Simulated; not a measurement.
## MgTl (Pm-3m): Grüneisen parameters

Does MgTl (Pm-3m) expand much on heating, by its phonons?

Main program and level: unnamed code; DFT PBEsol, scalar-relativistic, plane waves, PAW; PAW set soft_1.

The database entry behind the starting cell differs from later determinations by our own check (0.1 to 0.3 % short, probably kX units), so it need not match the best structure at ambient conditions.

## (1) The starting structure

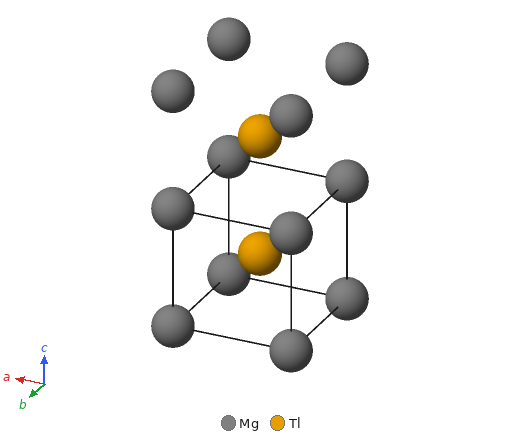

The cell as given, from a free direction (magnesium grey, thallium orange). 1×1×2 cells are drawn. Some periodic images of atoms are drawn too.

## (2) Phonons on a q mesh

The cell comes from relaxations at this level that are not shown. Stability and thermal properties need the whole zone. Linear response on a 4×4×4 q mesh gives force constants as far as a supercell of that size would.

input.yaml

```yaml
crystal:
  lattice:
    - [3.6228222656, 0.0, 0.0]
    - [0.0, 3.6228222656, 0.0]
    - [0.0, 0.0, 3.6228222656]
  atoms:
    - { symbol: Mg, position: [0.0, 0.0, 0.0] }
    - { symbol: Tl, position: [0.5, 0.5, 0.5] }
kpoints:
  mp_grid: { grid: [12, 12, 12] }
hamiltonian:
  xc: pbesol
  pseudopotentials: { kind: paw, paw: { folder: soft_1 }, xc_functional: pbe }
scf:
  occupations: { method: methfessel_paxton, width: 0.2 }
output:
  eigenvalues: true
phonons:
  method: dfpt
  qmesh: [4, 4, 4]
  temperatures: { t_max: 1000, t_step: 50 }
  qpath:
    path:
      - [[0.0, 0.0, 0.0], [0.0, 0.5, 0.0], [0.5, 0.5, 0.0], [0.0, 0.0, 0.0], [0.5, 0.5, 0.5], [0.0, 0.5, 0.0]]
      - [[0.5, 0.5, 0.5], [0.5, 0.5, 0.0]]
    npoints: 10
```

Command:

```sh
$ dft run input.yaml --threads 4 --pin off --max-ram 10240MiB --backend cpu --events-out ev --progress --plain --runs-dir out
```

Numbers of over 12 decimals in the logs are rounded to 6 here.

The program printed:

```text
Engine: dft, aarch64-unknown-linux-gnu
Pseudopotentials: kind: paw
Pseudopotential: Mg, paw, valence charge 10, recommended cutoff 420 eV (normal), soft_1/Mg.paw
Pseudopotential: Tl, paw, valence charge 13, recommended cutoff 420 eV (normal), soft_1/Tl.paw
Functional definition: PBEsol
  exchange = pbesol_x
  correlation = pbesol_c
Crystal: 2 atoms, lattice volume = 47.549 Å³
Basis set: ecut = 420 eV, 925 PW (Γ), exchange–correlation on 50×50×50 points (8 copies of the dense FFT grid, shifted against one another)
Bands: 16, of which v1, the nominal top of the filled ones, is band 12 counted from 1 (11 counted from 0)
Symmetry: 48 space group operations
k-points: 84 of 1728
Non-local potential: Mg, projectors of the file, l = 0: 3, l = 1: 2, l = 2: 1
Non-local potential: Tl, projectors of the file, l = 0: 2, l = 1: 2, l = 2: 2, l = 3: 1
PAW form: soft (Blöchl's): semilocal exchange-correlation on the pseudo side does not see the compensation charge
PAW frozen core: Mg, regenerated for the run's functional, and the local potential with it (the file was generated under x = pbe(κ = 0.804, μ = 0.219515), c = pbe(β = 0.066725))
PAW frozen core: Tl, regenerated for the run's functional, and the local potential with it (the file was generated under x = pbe(κ = 0.804, μ = 0.219515), c = pbe(β = 0.066725))
PAW one-centre angular grid: Mg, 110 points (default); XC on 64 Gauss nodes
PAW one-centre angular grid: Tl, 590 points (default); XC on 64 Gauss nodes
Initial density: superposition of atomic densities (chi_scale 0.1, normalization cell, long waves kept (reshape's long-wave potential 0.00 eV rms))
Initial wavefunctions: pseudopotential atomic-orbital guess
Functional: x = pbesol(κ = 0.804, μ = 0.123457), c = pbesol(β = 0.046)
SCF iter   1: F=—  HF=-13209.998133 eV  |F-HF|=—  |Δ(HF+E_count)|=         —  Δρ=2.51e-2  dr2=3.53e-1  ethr=3.10e-3  ⟨swp⟩=5.2  Hψ=6540  notcnv=0
preconditioner: auto → none  [metal: Δε(μ)=0.108 eV  Ē_g=13.120 eV  σ=0.200 eV  W_gap=0.42  n_scr=6 (ndim 8)  ℏωp=20.9 eV  f_vac=0.000  D(μ)=0.62/eV (n_scr^D=0)  sad-step TF]
SCF iter   2: F=—  HF=-13209.910113 eV  |F-HF|=—  |Δ(HF+E_count)|=   8.80e-2  S|Δr|=    0.00e0  Δρ=1.30e-2  dr2=9.41e-2  ethr=1.53e-3  ⟨swp⟩=1.8  Hψ=2278  notcnv=0  defer=4
SCF iter   3: F=—  HF=-13209.890579 eV  |F-HF|=—  |Δ(HF+E_count)|=   1.95e-2  S|Δr|=    0.00e0  Δρ=2.21e-3  dr2=2.17e-3  ethr=4.09e-4  ⟨swp⟩=2.0  Hψ=1821  notcnv=0  defer=5
SCF iter   4: F=—  HF=-13209.890548 eV  |F-HF|=—  |Δ(HF+E_count)|=   3.12e-5  S|Δr|=    0.00e0  Δρ=3.93e-4  dr2=8.24e-5  ethr=9.44e-6  ⟨swp⟩=2.5  Hψ=2402  notcnv=0  defer=23
SCF iter   5: F=—  HF=-13209.890509 eV  |F-HF|=—  |Δ(HF+E_count)|=   3.88e-5  S|Δr|=    0.00e0  Δρ=5.00e-5  dr2=7.60e-7  ethr=3.58e-7  ⟨swp⟩=2.0  Hψ=2280  notcnv=0  defer=23
SCF iter   6: F=—  HF=-13209.890512 eV  |F-HF|=—  |Δ(HF+E_count)|=   2.80e-6  S|Δr|=    0.00e0  Δρ=4.17e-6  dr2=6.12e-9  ethr=3.31e-9  ⟨swp⟩=2.1  Hψ=1954  notcnv=0  defer=23
SCF iter   7: F=—  HF=-13209.890512 eV  |F-HF|=—  |Δ(HF+E_count)|=   7.41e-9  S|Δr|=    0.00e0  Δρ=3.29e-7  dr2=4.49e-11  ethr=2.66e-11  ⟨swp⟩=2.0  Hψ=2292  notcnv=0  defer=23
SCF iter   8: F=-13209.890512 eV  HF=-13209.890512 eV  |F-HF|=7.28e-12  |Δ(HF+E_count)|=  1.06e-10  S|Δr|=    0.00e0  Δρ=1.23e-7  dr2=5.66e-12  ethr=1.00e-12  ⟨swp⟩=7.3  Hψ=5891  notcnv=0
SCF 1 converged in 8 iterations: F = -13209.890512 eV  dr2 = 5.66e-12
  greatest PAW one-centre occupation: 1.000 electrons in one spin orbital (limit 2), on the Mg atom at site 0 (counted from 0), in its partial waves of l = 0
phonons: the bands overlap, so this run is a metal and interpolates without the dipole-dipole term. If the crystal is really an insulator or semiconductor, its LO-TO splitting is missing
NSCF: frozen V_eff on 84 k-points
WARN: eigensolver did not converge in 7 slots of this pass, the one above among them; of largest residual over every band (k=53): 1 band(s) unlocked (lowest unlocked band 15, counted from 0; max residual 9.92e-4 eV among the unlocked bands, 9.92e-4 eV over every band); of lowest unlocked band (k=3): band 15
NSCF: frozen V_eff on 196 k-points
DFPT response loops at q = (0, 0, 0) (fractional): preconditioner auto → Kerker (q_TF=auto, 2.417 Å⁻¹) (partly filled bands, converged f_vac=0.000); β = 1.00, the filter's whole step (`scf.mixing.beta` (0.50) is not read by the response loops under this deck's `scf.mixing.preconditioner`; to damp them name `kerker` or `kerker_dos`, under which they read `scf.mixing.beta`, and type it under 1.00, their step now; both keys bind the ground state too); Broyden in place of MSR1
NSCF: frozen V_eff on 1176 k-points
DFPT response loops at q = (0, 0, 0.25) (fractional): mixed as the last ones told, above
NSCF: frozen V_eff on 686 k-points
DFPT response loops at q = (0, 0, -0.5) (fractional): mixed as the last ones told, above
NSCF: frozen V_eff on 2016 k-points
DFPT response loops at q = (0, 0.25, 0.25) (fractional): mixed as the last ones told, above
NSCF: frozen V_eff on 1176 k-points
DFPT response loops at q = (0, 0.25, -0.5) (fractional): mixed as the last ones told, above
NSCF: frozen V_eff on 686 k-points
DFPT response loops at q = (0, -0.5, -0.5) (fractional): mixed as the last ones told, above
NSCF: frozen V_eff on 1872 k-points
DFPT response loops at q = (0.25, 0.25, 0.25) (fractional): mixed as the last ones told, above
NSCF: frozen V_eff on 2016 k-points
DFPT response loops at q = (0.25, 0.25, -0.5) (fractional): mixed as the last ones told, above
NSCF: frozen V_eff on 1176 k-points
DFPT response loops at q = (0.25, -0.5, -0.5) (fractional): mixed as the last ones told, above
NSCF: frozen V_eff on 392 k-points
DFPT response loops at q = (-0.5, -0.5, -0.5) (fractional): mixed as the last ones told, above
SCF converged after 8 iterations
Stability not checked: this state was not tested for a lower state beside it, because cold or Methfessel-Paxton smearing, or corrected tetrahedra, fill the levels in a way that the test cannot read (fill_not_monotonic; see scf.lower_state_search)
Free energy (F): -13209.890512 eV
Harris-Foulkes:  -13209.890512 eV  (|F-HF|=7.28e-12)
Internal energy: -13209.892200 eV  (E = F + TS)
E sigma→0 (E₀):  -13209.890934 eV
Entropy (-TS):   0.001688 eV (0.844 meV/atom)
Fermi energy:    9.399915 eV
--- Per-component energies (eV) ---
  E_band       = -330.626572
  E_kinetic    = 337.208540
  E_local      = -2439.584453  (includes V_loc(G=0)·N_el)
  E_nonlocal   = 511.888429
  E_hartree    = 851.025249
  E_xc         = -211.078635
  E_vxc        = -158.127043  (∫ρ·V_xc dr)
  E_paw        = -10328.266180  (= ΣΔE_a)
  E_vpaw       = -284.062414  (= ΣTr[D̂ρ^β])
  E_aug_tail   = -0.000209  (compensation charges beyond the density's cutoff)
  E_ewald      = -1931.182137
  E_core_change = 0.097195  (= ΣΔE_core)
  E_smearing   = 0.001688  (= −TS)
  E_closure    = 0.000000  (closes the sum)
  Σ components = -13209.890512   (vs F -13209.890512, Δ=0.00e0)
--- Band table (eV; the first three rows and the last of 84) ---
  k-point 0: bands = [... 8 lower, -1.9949, -0.2508, 11.8485, 11.8485, 11.8485, 12.9241, 14.6932, 14.6932]
  k-point 1: bands = [... 8 lower, -1.9939, -0.1689, 10.6874, 11.9418, 11.9418, 13.4333, 14.7291, 15.5301]
  k-point 2: bands = [... 8 lower, -1.9912, 0.0783, 9.0655, 12.2160, 12.2160, 13.7802, 14.8342, 17.3600]
  k-point 83: bands = [... 8 lower, -1.7878, 5.7696, 9.1098, 9.1098, 9.1098, 11.5002, 11.5002, 11.5002]
--- Phonons (Γ-DFPT): 2 representative perturbations + reference (Σ response iterations 6) ---
  ASR residual: 3.850e-5 → 0.000e0 eV/Å²; symmetrization residual: 4.338e-6 eV/Å²
  ASR residual per site (eV/Å²): 2.51e-5 3.85e-5
  Γ frequencies (cm⁻¹): 0.00 0.00 0.00 148.90 148.90 148.90
--- Phonons (arbitrary-q DFPT): 10 irreducible q on the 4×4×4 mesh ---
  q = [0.0000, 0.0000, 0.0000] (star 1, of the zone-centre solve; hermiticity 4.90e-6, symmetrization 5.27e-12): -0.00 -0.00 -0.00 148.90 148.90 148.90
  q = [0.0000, 0.0000, 0.2500] (star 6, 4 solved perturbations in 1848 linear systems a pass and spin channel, the states on 588 of 1728 k-point pairs; hermiticity 2.58e-6, symmetrization 4.89e-12): 26.58 26.58 51.10 140.04 140.04 155.28
  q = [0.0000, 0.0000, -0.5000] (star 3, 4 solved perturbations in 1078 linear systems a pass and spin channel, the states on 343 of 1728 k-point pairs; hermiticity 9.12e-14, symmetrization 3.18e-12): 45.26 45.26 72.92 129.22 129.22 171.96
  q = [0.0000, 0.2500, 0.2500] (star 12, 4 solved perturbations in 3108 linear systems a pass and spin channel, the states on 1008 of 1728 k-point pairs; hermiticity 3.42e-6, symmetrization 9.06e-13): 22.63 40.59 60.69 138.07 143.80 161.60
  q = [0.0000, 0.2500, -0.5000] (star 12, 6 solved perturbations on 588 of 1728 k-point pairs; hermiticity 2.66e-6, symmetrization 6.62e-14): 44.54 49.90 50.76 135.04 158.86 168.88
  q = [0.0000, -0.5000, -0.5000] (star 3, 4 solved perturbations in 1078 linear systems a pass and spin channel, the states on 343 of 1728 k-point pairs; hermiticity 4.32e-6, symmetrization 1.47e-12): 30.79 30.79 53.08 138.83 175.29 175.29
  q = [0.2500, 0.2500, 0.2500] (star 8, 2 solved perturbations on 936 of 1728 k-point pairs; hermiticity 6.42e-7, symmetrization 1.86e-12): 40.46 40.46 54.65 153.26 153.26 157.10
  q = [0.2500, 0.2500, -0.5000] (star 12, 4 solved perturbations in 3108 linear systems a pass and spin channel, the states on 1008 of 1728 k-point pairs; hermiticity 4.90e-6, symmetrization 1.07e-12): 40.31 48.97 59.93 139.42 162.22 166.20
  q = [0.2500, -0.5000, -0.5000] (star 6, 4 solved perturbations in 1848 linear systems a pass and spin channel, the states on 588 of 1728 k-point pairs; hermiticity 1.19e-6, symmetrization 7.01e-13): 47.86 47.86 61.12 144.15 165.96 165.96
  q = [-0.5000, -0.5000, -0.5000] (star 1, 2 solved perturbations on 196 of 1728 k-point pairs; hermiticity 1.58e-13, symmetrization 5.01e-12): 60.84 60.84 60.84 146.51 146.51 146.51
  sum rule: each row above includes the acoustic sum rule's correction from the zone centre's row sums; it moved no ω² by more than (0.53 cm⁻¹)²
  mesh force constants: q→R imaginary residual 3.49e-18; ASR residual 3.850e-5 → 0.000e0 eV/Å²; symmetrization residual 2.665e-15 eV/Å²
  interpolated dispersion: 62 rows × 6 modes
  density of states and harmonic sums: on the 20×20×20 q-mesh, interpolated from the force constants of a 4×4×4 supercell (no non-analytic term)
  largest difference from the sums on the solved wave vectors: F 1.65e-2 eV, S 2.05e-5 and C_V 4.01e-6 eV/K
  zero-point energy: 0.036840 eV/cell   skipped modes (ω ≤ 0): 3   left out of the sums: 6.25e-5 of the cell's modes: C_V's classical limit lies that fraction below 3 k_B per atom; for a crystal, a wire or a layer, F and S can be off by more, and a phonons.interpolated_qmesh denser along its periods is the remedy for the sampling
```

Run time: 5.3 min. Hardware: 4 threads of Arm Neoverse V1, shared host; peak memory 1.8 GiB.

This step gave:

```
volume per atom                                            : 23.77 Å³
gap on the k-mesh                                          : 0 eV
sum-rule residual before enforcement                       : 3.85e-5 eV/Å²
lowest frequency on the path                               : 0 cm⁻¹
point group                                                : m-3m
highest frequency on the path or at a solved wavevector    : 175.3 cm⁻¹
mean frequency                                             : 99.1 cm⁻¹
Debye temperature (second moment)                          : 210 K
logarithmic mean frequency                                 : 81.3 cm⁻¹
highest optical mode at the zone centre (no LO-TO term)    : 148.9 cm⁻¹
lowest optical zone-centre mode                            : 148.9 cm⁻¹
lowest mode on the q mesh (acoustic modes at Γ apart)      : 22.63 cm⁻¹
zero-point energy per atom                                 : 18.42 meV
heat capacity at 300 K                                     : 24.34 J/(mol atoms K)
vibrational entropy at 300 K                               : 48.74 J/(mol atoms K)
edges of the widest gap between branches, on path and mesh : 72.9, 129.2 cm⁻¹
```

Frequencies (cm⁻¹) solved at each irreducible wavevector; negative means imaginary. Frequencies by wavevector, by row:

| q in reciprocal lattice units | star | mode 1 | mode 2 | mode 3 | mode 4 | mode 5 | mode 6 |
| --- | --- | --- | --- | --- | --- | --- | --- |
| 0 0 0 | 1 | 0 | 0 | 0 | 148.9 | 148.9 | 148.9 |
| 0 0 0.25 | 6 | 26.6 | 26.6 | 51.1 | 140 | 140 | 155.3 |
| 0 0 -0.5 | 3 | 45.3 | 45.3 | 72.9 | 129.2 | 129.2 | 172 |
| 0 0.25 0.25 | 12 | 22.6 | 40.6 | 60.7 | 138.1 | 143.8 | 161.6 |
| 0 0.25 -0.5 | 12 | 44.5 | 49.9 | 50.8 | 135 | 158.9 | 168.9 |
| 0 -0.5 -0.5 | 3 | 30.8 | 30.8 | 53.1 | 138.8 | 175.3 | 175.3 |
| 0.25 0.25 0.25 | 8 | 40.5 | 40.5 | 54.6 | 153.3 | 153.3 | 157.1 |
| 0.25 0.25 -0.5 | 12 | 40.3 | 49 | 59.9 | 139.4 | 162.2 | 166.2 |
| 0.25 -0.5 -0.5 | 6 | 47.9 | 47.9 | 61.1 | 144.2 | 166 | 166 |
| -0.5 -0.5 -0.5 | 1 | 60.8 | 60.8 | 60.8 | 146.5 | 146.5 | 146.5 |

Symmetry leaves 10 wavevectors to solve. The lowest mode among them, the acoustic zeros apart, lies at q = (0, 0.25, 0.25) and is real, 22.6 cm⁻¹.

## (3) Relaxing at another volume, volume ratio 0.97

The volume is scaled by 0.97 and held; symmetry leaves nothing to relax, so this is a single point. The modes can then be followed against volume.

input.yaml, the sections that differ from step 2:

```yaml
crystal:
  lattice:
    - [3.5862255992, 0.0, 0.0]
    - [0.0, 3.5862255992, 0.0]
    - [0.0, 0.0, 3.5862255992]
  atoms:
    - { symbol: Mg, position: [0.0, 0.0, 0.0] }
    - { symbol: Tl, position: [0.5, 0.5, 0.5] }
output:
  forces: true
  stress: true
  eigenvalues: true
# kpoints, hamiltonian, scf: as in step 2
# phonons: removed
```

The program printed:

```text
[...]
Crystal: 2 atoms, lattice volume = 46.122 Å³
Basis set: ecut = 420 eV, 895 PW (Γ), exchange–correlation on 48×48×48 points (8 copies of the dense FFT grid, shifted against one another)
Bands: 16, of which v1, the nominal top of the filled ones, is band 12 counted from 1 (11 counted from 0)
Symmetry: 48 space group operations
[...]
k-points: 84 of 1728
[...]
--- Band table (eV; the first three rows and the last of 84) ---
  k-point 0: bands = [... 8 lower, -1.6350, -0.0491, 12.2812, 12.2812, 12.2812, 13.5842, 15.1460, 15.1460]
  k-point 1: bands = [... 8 lower, -1.6339, 0.0351, 11.1291, 12.3771, 12.3771, 14.0528, 15.1800, 16.0156]
  k-point 2: bands = [... 8 lower, -1.6310, 0.2900, 9.4738, 12.6587, 12.6587, 14.3812, 15.2794, 17.9008]
  k-point 83: bands = [... 8 lower, -1.4121, 6.2473, 9.4520, 9.4520, 9.4520, 11.9415, 11.9415, 11.9415]
[key lines of the parts left out:]
SCF converged after 6 iterations
Free energy (F): -13209.884974 eV
Fermi energy:    9.810697 eV
P = ⅓ Tr σ = 1.2821 GPa (12.821 kbar)
```

It took 0.96 s on 4 threads; peak memory 0.35 GiB.

This step gave:

- pressure: 1.282 GPa
- volume per atom: 23.06 Å³

The run ends at a pressure of 1.28 GPa.

## (4) Phonons at the other volume, volume ratio 0.97

The phonons are repeated at this volume on the same k and q meshes.

Changes to input.yaml since step 3:

```diff
@@ -16,4 +16,11 @@
 output:
-  forces: true
-  stress: true
   eigenvalues: true
+phonons:
+  method: dfpt
+  qmesh: [4, 4, 4]
+  temperatures: { t_max: 1000, t_step: 50 }
+  qpath:
+    path:
+      - [[0.0, 0.0, 0.0], [0.0, 0.5, 0.0], [0.5, 0.5, 0.0], [0.0, 0.0, 0.0], [0.5, 0.5, 0.5], [0.0, 0.5, 0.0]]
+      - [[0.5, 0.5, 0.5], [0.5, 0.5, 0.0]]
+    npoints: 10
```

The program printed:

```text
[...]
Crystal: 2 atoms, lattice volume = 46.122 Å³
Basis set: ecut = 420 eV, 895 PW (Γ), exchange–correlation on 48×48×48 points (8 copies of the dense FFT grid, shifted against one another)
Bands: 16, of which v1, the nominal top of the filled ones, is band 12 counted from 1 (11 counted from 0)
Symmetry: 48 space group operations
k-points: 84 of 1728
[...]
SCF iter   1: F=—  HF=-13210.000907 eV  |F-HF|=—  |Δ(HF+E_count)|=         —  Δρ=2.63e-2  dr2=3.73e-1  ethr=3.10e-3  ⟨swp⟩=5.1  Hψ=6566  notcnv=0
[...]
SCF iter   8: F=-13209.884974 eV  HF=-13209.884974 eV  |F-HF|=0.00e0  |Δ(HF+E_count)|=  9.09e-11  S|Δr|=    0.00e0  Δρ=1.28e-7  dr2=5.78e-12  ethr=1.00e-12  ⟨swp⟩=7.2  Hψ=5846  notcnv=0
SCF 1 converged in 8 iterations: F = -13209.884974 eV  dr2 = 5.78e-12
[...]
NSCF: frozen V_eff on 84 k-points
[...]
SCF converged after 8 iterations
[...]
Free energy (F): -13209.884974 eV
[...]
Internal energy: -13209.886314 eV  (E = F + TS)
E sigma→0 (E₀):  -13209.885309 eV
Entropy (-TS):   0.001340 eV (0.670 meV/atom)
Fermi energy:    9.810671 eV
[...]
--- Band table (eV; the first three rows and the last of 84) ---
  k-point 0: bands = [... 8 lower, -1.6351, -0.0491, 12.2811, 12.2811, 12.2811, 13.5842, 15.1460, 15.1460]
  k-point 1: bands = [... 8 lower, -1.6340, 0.0350, 11.1291, 12.3771, 12.3771, 14.0527, 15.1800, 16.0156]
  k-point 2: bands = [... 8 lower, -1.6311, 0.2899, 9.4738, 12.6586, 12.6586, 14.3812, 15.2794, 17.9008]
  k-point 83: bands = [... 8 lower, -1.4123, 6.2472, 9.4519, 9.4519, 9.4519, 11.9415, 11.9415, 11.9415]
[...]
ASR residual: 3.662e-5 → 0.000e0 eV/Å²; symmetrization residual: 8.056e-6 eV/Å²
  ASR residual per site (eV/Å²): 9.09e-6 3.66e-5
  Γ frequencies (cm⁻¹): 0.00 0.00 0.00 157.69 157.69 157.69
--- Phonons (arbitrary-q DFPT): 10 irreducible q on the 4×4×4 mesh ---
[...]
interpolated dispersion: 62 rows × 6 modes
[...]
```

Elapsed: 3.9 min, on 4 threads; peak memory 1.8 GiB.

Numbers from this step:

| Item | Value |
| --- | --- |
| sum-rule residual before enforcement | 3.66e-5 eV/Å² |
| highest frequency on the path or at a solved wavevector | 186.7 cm⁻¹ |
| mean frequency | 105.2 cm⁻¹ |
| Debye temperature (second moment) | 224 K |
| logarithmic mean frequency | 86.1 cm⁻¹ |
| highest optical mode at the zone centre (no LO-TO term) | 157.7 cm⁻¹ |
| lowest optical zone-centre mode | 157.7 cm⁻¹ |
| lowest mode on the q mesh (acoustic modes at Γ apart) | 23.45 cm⁻¹ |
| zero-point energy per atom | 19.56 meV |
| heat capacity at 300 K | 24.27 J/(mol atoms K) |
| vibrational entropy at 300 K | 47.35 J/(mol atoms K) |
| edges of the widest gap between branches, on path and mesh | 77.5, 138.1 cm⁻¹ |

Frequencies (cm⁻¹) solved at each irreducible wavevector; negative means imaginary. Frequencies by wavevector, by row:

| q in reciprocal lattice units | star | mode 1 | mode 2 | mode 3 | mode 4 | mode 5 | mode 6 |
| --- | --- | --- | --- | --- | --- | --- | --- |
| 0 0 0 | 1 | 0 | 0 | 0 | 157.7 | 157.7 | 157.7 |
| 0 0 0.25 | 6 | 28.6 | 28.6 | 53.8 | 148.7 | 148.7 | 165.1 |
| 0 0 -0.5 | 3 | 48.5 | 48.5 | 77.5 | 138.1 | 138.1 | 184.7 |
| 0 0.25 0.25 | 12 | 23.4 | 42.6 | 63.9 | 146.4 | 154 | 171.6 |
| 0 0.25 -0.5 | 12 | 46.7 | 52.8 | 53.3 | 143.4 | 168.8 | 180.5 |
| 0 -0.5 -0.5 | 3 | 32.9 | 32.9 | 55.6 | 147.1 | 186.7 | 186.7 |
| 0.25 0.25 0.25 | 8 | 43.1 | 43.1 | 57.5 | 162.9 | 162.9 | 167.4 |
| 0.25 0.25 -0.5 | 12 | 42.5 | 51.4 | 63.1 | 148.7 | 172.2 | 177.4 |
| 0.25 -0.5 -0.5 | 6 | 50.4 | 50.4 | 64.2 | 153.3 | 176.3 | 176.3 |
| -0.5 -0.5 -0.5 | 1 | 64.3 | 64.3 | 64.3 | 156.8 | 156.8 | 156.8 |

The highest optical mode at the zone centre (no LO-TO term) is 157.7 cm⁻¹, +8.8 cm⁻¹ against the base run.

(Part 1 of 2 ends here.)

[Logs are printed without paths, hosts, clocks, repeated set-up lines and the standing remarks that a program may print on its own settings, such as how far it seeks lower states.]

[Hosts, paths, dates, database ids (printed as entryN), source tags and the programs' standing remarks are cut or masked in the printed files.]
